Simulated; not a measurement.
# Band structure of Ga₂STe bilayer, like faces together

Ga₂STe bilayer, like faces together, a = 3.788 Å in the plane. These bands were calculated with the PBEsol functional (a plane-wave cutoff of 420 eV and 12 × 12 × 1 k-points). Zero is the top of the valence band.

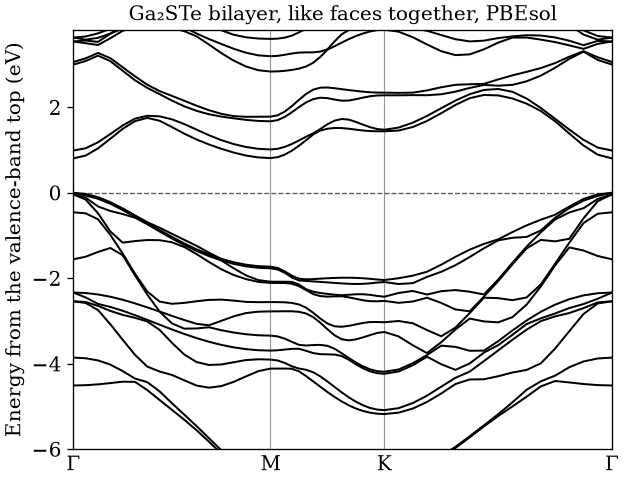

**Where on the path is the highest filled state?** At Γ.

**Where does the lowest empty state lie?** At Γ. Another minimum, at M, lies only 8 meV higher.

**Is the gap on this path direct, and how large is it?** Direct, 0.81 eV.

Spin–orbit coupling is left out.

Cost of the run (SCF, bands and DOS, PBEsol-D3(BJ), Ga2TeS, 8 atoms, k-mesh 12×12×1, cutoff 420 eV): 57 s of wall time on 4 threads of Intel Xeon Platinum 8259CL at 2.50GHz (Skylake/Cascade Lake), shared host.
